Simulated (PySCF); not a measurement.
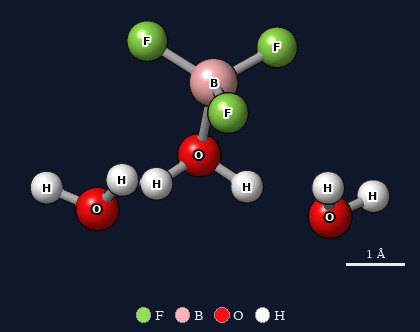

Fig. 1: The structure (ball-and-stick view, seen at a tilt). Bond lengths as drawn: B–F 1.36 to 1.41 Å, B–O 1.57 Å and H–O 0.96 to 1.00 Å.

Spin–spin coupling calculation of BH6O3F3

- system: BH6O3F3
- method: B3LYP/pcJ-1 indirect spin-spin coupling, non-relativistic, gas phase (PySCF 2.14.0)

The geometry comes from this level: PBE0-D3(BJ)/def2-SVPD.

**Input**
```
{"job": {"kind": "j", "xc": "B3LYP", "basis": "pcJ-1"}, "charge": 0, "multiplicity": 1, "parts": [{"atoms": "0-3", "charge": 0, "multiplicity": 1}, {"atoms": "4-6", "charge": 0, "multiplicity": 1}, {"atoms": "7-9", "charge": 0, "multiplicity": 1}, {"atoms": "10-12", "charge": 0, "multiplicity": 1}]}
F      1.172091     1.289357    -0.976192
B     -0.050926     1.122029    -0.392986
F     -0.141479     1.472309     0.922192
F     -0.553862    -0.178589    -0.616358
O     -1.038066     2.056134    -1.169559
H     -1.944848     1.847625    -0.805176
H     -1.004182     1.749302    -2.119445
O     -3.110814     0.981532    -0.013744
H     -2.579949     0.183253     0.120695
H     -3.313494     1.308859     0.868067
O     -0.688859     0.748548    -3.399630
H     -0.461144    -0.038031    -2.884438
H      0.118229     0.989674    -3.865464
```

The first line tells a small driver script what to run in PySCF; the rest is the geometry in Å.

Run on 1 CPU thread, shared host.

Launched with:
```bash
OMP_NUM_THREADS=1 python <driver script> task.json out
```

**Output**
```
coarse grid: 11328 points
cycle   1  E = -553.5925124415  dE =  5.731e-01  |g| = 1.305e+00  |ddm| = 2.449e+00
cycle   2  E = -553.3606295133  dE =  2.319e-01  |g| = 1.821e+00  |ddm| = 1.431e+00
cycle   3  E = -553.8541775828  dE = -4.935e-01  |g| = 9.516e-02  |ddm| = 8.686e-01
cycle   4  E = -553.8549522317  dE = -7.746e-04  |g| = 6.698e-02  |ddm| = 7.500e-02
cycle   5  E = -553.8556400178  dE = -6.878e-04  |g| = 5.764e-03  |ddm| = 3.122e-02
cycle   6  E = -553.8556450210  dE = -5.003e-06  |g| = 1.112e-03  |ddm| = 3.111e-03
final grid: 111880 points
cycle   7  E = -553.9244100946  dE = -2.980e-04  |g| = 6.015e-03  |ddm| = 1.876e-02
cycle   8  E = -553.9244083135  dE =  1.781e-06  |g| = 6.597e-03  |ddm| = 5.055e-03
cycle   9  E = -553.9244142851  dE = -5.972e-06  |g| = 9.174e-04  |ddm| = 3.008e-03
cycle  10  E = -553.9244143803  dE = -9.518e-08  |g| = 2.916e-04  |ddm| = 4.854e-04
cycle  11  E = -553.9244143927  dE = -1.243e-08  |g| = 8.746e-05  |ddm| = 1.645e-04
cycle  12  E = -553.9244143939  dE = -1.136e-09  |g| = 1.575e-05  |ddm| = 4.781e-05
cycle  13  E = -553.9244143939  dE = -4.275e-11  |g| = 2.667e-06  |ddm| = 1.027e-05
converged SCF energy = -553.9244143939

Indirect spin-spin couplings (Hz)
  i      j    bonds     total        FC       PSO       DSO        SD
  0 F    1 B    1    -57.040   -29.073   -30.960     1.618     1.374
  0 F    3 F    2    -13.134    59.948   -80.921    -0.070     7.909
  0 F    4 O    2    -23.010   -28.077     6.047    -0.067    -0.913
  0 F    5 H    3     10.895    11.829     1.399    -2.333         -
  0 F    6 H    3     -0.816    -1.030    -0.418     0.632         -
  0 F    7 O   99     -1.683    -2.084     0.288     0.140    -0.028
  0 F    8 H   99     -0.427    -0.171     0.571    -0.827         -
  0 F   10 O   99      1.860     0.790     1.185    -0.039    -0.076
  1 B    2 F    1    -56.955   -28.700   -31.216     1.615     1.346
  1 B    3 F    1    -73.956   -53.780   -24.260     1.690     2.393
  1 B    4 O    1     -6.658    -6.902     1.087    -0.254    -0.589
  1 B    5 H    2     -2.408    -2.399    -0.408     0.383     0.017
  1 B    6 H    2     -2.405    -2.394    -0.408     0.382     0.016
  1 B    7 O   99      0.243     0.234     0.034    -0.032     0.006
  1 B   10 O   99      0.232     0.223     0.035    -0.032     0.006
  2 F    3 F    2    -14.765    58.722   -81.382    -0.079     7.975
  2 F    4 O    2    -23.928   -28.819     5.886    -0.067    -0.928
  2 F    5 H    3     -0.983    -1.246    -0.266     0.529         -
  2 F    6 H    3     10.829    11.760     1.408    -2.339         -
  2 F    7 O   99      1.563     0.648     0.998    -0.032    -0.051
  2 F    8 H   99      0.261     0.001    -0.864     1.124         -
  2 F   10 O   99     -1.611    -1.997     0.266     0.141    -0.021
  3 F    4 O    2      2.412    -2.262     6.694    -0.054    -1.966
  3 F    5 H    3     -1.086    -0.971    -0.426     0.845    -0.534
  3 F    6 H    3     -1.209    -1.184    -0.327     0.762    -0.460
  3 F    7 O   99      1.087    -0.623     2.034    -0.079    -0.246
  3 F    8 H   99     -6.048    -6.713    -2.956     3.312     0.309
  3 F    9 H   99      0.598     0.776     0.696    -0.899     0.024
  3 F   10 O   99      1.431     0.018     1.690    -0.073    -0.204
  3 F   11 H   99     -3.672    -4.258    -2.662     3.071     0.177
  3 F   12 H   99      0.277     0.473     0.684    -0.861    -0.019
  4 O    5 H    1    -84.170   -77.984    -6.001    -0.568     0.383
  4 O    6 H    1    -84.305   -78.101    -6.016    -0.568     0.381
  4 O    7 O   99      4.841     5.206    -0.628     0.014     0.248
  4 O    8 H   99      0.824     0.755     0.070    -0.052     0.051
  4 O    9 H   99      0.468     0.411    -0.023     0.114    -0.034
  4 O   10 O   99      4.769     5.128    -0.637     0.014     0.263
  4 O   11 H   99      0.807     0.742     0.063    -0.044     0.046
  4 O   12 H   99      0.533     0.470    -0.012     0.102    -0.028
  5 H    6 H    2     -7.130    -7.385     4.034    -3.778         -
  5 H    7 O   99      7.117     7.037     1.179    -0.686    -0.414
  5 H    9 H   99     -0.259    -0.178     0.055    -0.135         -
  5 H   10 O   99      0.692     0.567     0.073     0.034     0.018
  5 H   12 H   99     -0.192    -0.010     1.819    -2.001         -
  6 H    7 O   99      0.709     0.582     0.073     0.031     0.023
  6 H    9 H   99     -0.206    -0.024     1.840    -2.021         -
  6 H   10 O   99      7.031     6.973     1.187    -0.684    -0.445
  6 H   12 H   99     -0.224    -0.144    -0.108     0.028         -
  7 O    8 H    1    -80.755   -70.183   -10.212    -0.250    -0.109
  7 O    9 H    1    -81.165   -69.100   -11.690    -0.189    -0.187
  8 H    9 H    2     -9.159   -10.116     7.081    -6.124         -
 10 O   11 H    1    -80.209   -69.440   -10.409    -0.242    -0.119
 10 O   12 H    1    -80.620   -68.647   -11.609    -0.187    -0.177

== part 1 alone, relaxed ==
coarse grid: 4344 points
cycle   1  E = -324.4491158377  dE =  4.407e-01  |g| = 7.757e-01  |ddm| = 1.734e+00
cycle   2  E = -324.3548500368  dE =  9.427e-02  |g| = 1.162e+00  |ddm| = 7.295e-01
cycle   3  E = -324.5377589796  dE = -1.829e-01  |g| = 1.635e-02  |ddm| = 4.227e-01
cycle   4  E = -324.5377918279  dE = -3.285e-05  |g| = 5.278e-03  |ddm| = 1.006e-02
cycle   5  E = -324.5377956125  dE = -3.785e-06  |g| = 6.318e-04  |ddm| = 3.017e-03
final grid: 46024 points
cycle   6  E = -324.5698212257  dE = -1.557e-04  |g| = 2.493e-03  |ddm| = 9.702e-03
cycle   7  E = -324.5698209407  dE =  2.850e-07  |g| = 2.348e-03  |ddm| = 1.406e-03
cycle   8  E = -324.5698215807  dE = -6.400e-07  |g| = 7.820e-04  |ddm| = 1.099e-03
cycle   9  E = -324.5698216618  dE = -8.115e-08  |g| = 7.553e-05  |ddm| = 2.877e-04
cycle  10  E = -324.5698216625  dE = -6.725e-10  |g| = 2.868e-05  |ddm| = 3.709e-05
converged SCF energy = -324.5698216625

Indirect spin-spin couplings (Hz)
  i      j    bonds     total        FC       PSO       DSO        SD
  0 F    1 B    1    -64.955   -23.663   -43.332     1.221     0.819
  0 F    3 F    2   -185.273    12.544  -207.401    -1.194    10.778
  1 B    2 F    1    -64.927   -23.632   -43.336     1.220     0.820
  1 B    3 F    1    -64.948   -23.651   -43.334     1.221     0.816
  2 F    3 F    2   -185.342    12.494  -207.426    -1.194    10.785

== part 2 alone, relaxed ==
coarse grid: 2328 points
cycle   1  E = -76.3259497716  dE =  1.319e-02  |g| = 7.132e-01  |ddm| = 9.769e-01
cycle   2  E = -76.2352105907  dE =  9.074e-02  |g| = 1.028e+00  |ddm| = 8.167e-01
cycle   3  E = -76.4126930002  dE = -1.775e-01  |g| = 2.629e-02  |ddm| = 4.964e-01
cycle   4  E = -76.4128002246  dE = -1.072e-04  |g| = 4.480e-03  |ddm| = 1.216e-02
cycle   5  E = -76.4128028208  dE = -2.596e-06  |g| = 3.966e-04  |ddm| = 1.733e-03
final grid: 21952 points
cycle   6  E = -76.4283545310  dE = -4.344e-05  |g| = 1.627e-03  |ddm| = 4.681e-03
cycle   7  E = -76.4283544714  dE =  5.952e-08  |g| = 1.306e-03  |ddm| = 1.056e-03
cycle   8  E = -76.4283546982  dE = -2.267e-07  |g| = 5.599e-04  |ddm| = 7.982e-04
cycle   9  E = -76.4283547447  dE = -4.654e-08  |g| = 6.405e-06  |ddm| = 2.345e-04
cycle  10  E = -76.4283547447  dE = -7.290e-12  |g| = 1.406e-06  |ddm| = 4.490e-06
converged SCF energy = -76.4283547447

Indirect spin-spin couplings (Hz)
  i      j    bonds     total        FC       PSO       DSO        SD
  0 O    1 H    1    -70.331   -56.725   -13.254    -0.065    -0.286
  0 O    2 H    1    -70.332   -56.726   -13.254    -0.065    -0.286
  1 H    2 H    2     -7.379    -9.755     8.753    -7.197     0.820

== part 3 alone, relaxed ==
coarse grid: 2328 points
cycle   1  E = -76.3259497716  dE =  1.319e-02  |g| = 7.132e-01  |ddm| = 9.769e-01
cycle   2  E = -76.2352105907  dE =  9.074e-02  |g| = 1.028e+00  |ddm| = 8.167e-01
cycle   3  E = -76.4126930002  dE = -1.775e-01  |g| = 2.629e-02  |ddm| = 4.964e-01
cycle   4  E = -76.4128002246  dE = -1.072e-04  |g| = 4.480e-03  |ddm| = 1.216e-02
cycle   5  E = -76.4128028208  dE = -2.596e-06  |g| = 3.966e-04  |ddm| = 1.733e-03
final grid: 21952 points
cycle   6  E = -76.4283545310  dE = -4.344e-05  |g| = 1.627e-03  |ddm| = 4.681e-03
cycle   7  E = -76.4283544714  dE =  5.952e-08  |g| = 1.306e-03  |ddm| = 1.056e-03
cycle   8  E = -76.4283546982  dE = -2.267e-07  |g| = 5.599e-04  |ddm| = 7.982e-04
cycle   9  E = -76.4283547447  dE = -4.654e-08  |g| = 6.405e-06  |ddm| = 2.345e-04
cycle  10  E = -76.4283547447  dE = -7.290e-12  |g| = 1.406e-06  |ddm| = 4.490e-06
converged SCF energy = -76.4283547447

Indirect spin-spin couplings (Hz)
  i      j    bonds     total        FC       PSO       DSO        SD
  0 O    1 H    1    -70.331   -56.725   -13.254    -0.065    -0.286
  0 O    2 H    1    -70.314   -56.709   -13.254    -0.065    -0.286
  1 H    2 H    2     -7.364    -9.740     8.753    -7.197     0.820

== part 4 alone, relaxed ==
coarse grid: 2328 points
cycle   1  E = -76.3259497716  dE =  1.319e-02  |g| = 7.132e-01  |ddm| = 9.769e-01
cycle   2  E = -76.2352105907  dE =  9.074e-02  |g| = 1.028e+00  |ddm| = 8.167e-01
cycle   3  E = -76.4126930002  dE = -1.775e-01  |g| = 2.629e-02  |ddm| = 4.964e-01
cycle   4  E = -76.4128002246  dE = -1.072e-04  |g| = 4.480e-03  |ddm| = 1.216e-02
cycle   5  E = -76.4128028208  dE = -2.596e-06  |g| = 3.966e-04  |ddm| = 1.733e-03
final grid: 21952 points
cycle   6  E = -76.4283545310  dE = -4.344e-05  |g| = 1.627e-03  |ddm| = 4.681e-03
cycle   7  E = -76.4283544714  dE =  5.952e-08  |g| = 1.306e-03  |ddm| = 1.056e-03
cycle   8  E = -76.4283546982  dE = -2.267e-07  |g| = 5.599e-04  |ddm| = 7.982e-04
cycle   9  E = -76.4283547447  dE = -4.654e-08  |g| = 6.405e-06  |ddm| = 2.345e-04
cycle  10  E = -76.4283547447  dE = -7.290e-12  |g| = 1.406e-06  |ddm| = 4.490e-06
converged SCF energy = -76.4283547447

Indirect spin-spin couplings (Hz)
  i      j    bonds     total        FC       PSO       DSO        SD
  0 O    1 H    1    -70.315   -56.709   -13.254    -0.065    -0.286
  0 O    2 H    1    -70.316   -56.710   -13.254    -0.065    -0.286
```

**Key numbers**

```tsv
quantity	value
outcome	converged
total energy	−553.924414 hartree
HOMO	−9.83 eV
LUMO	0.14 eV
dipole moment	2.94 D
wall time	97 s
peak memory	1 GiB
```
